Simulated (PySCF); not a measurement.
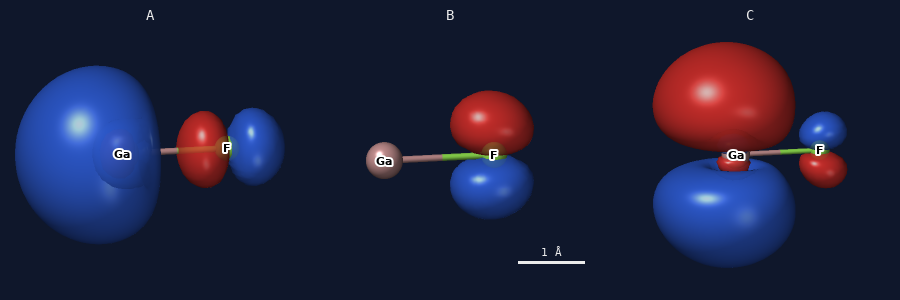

*GaF (charge +1, doublet). Three frontier α-spin orbitals, each drawn at the value that holds 80 % of its norm (blue and red are the two phases), in no order; of a degenerate pair one member is drawn.*

The calculation used PySCF 2.14.0, PBE0/aug-cc-pVDZ(-PP), non-relativistic Hamiltonian with scalar-relativistic core potentials where named, at a bond length of 1.735 Å.

**Name the orbitals and rank them from lowest to highest energy.**

Orbital B: π, occupied in this spin, −18.61 eV; mainly on F (95 %).
Orbital A: σ, occupied in this spin, −16.86 eV; mainly on Ga (80 %).
Orbital C: π, empty in this spin, −8.68 eV; mainly on Ga (100 %).
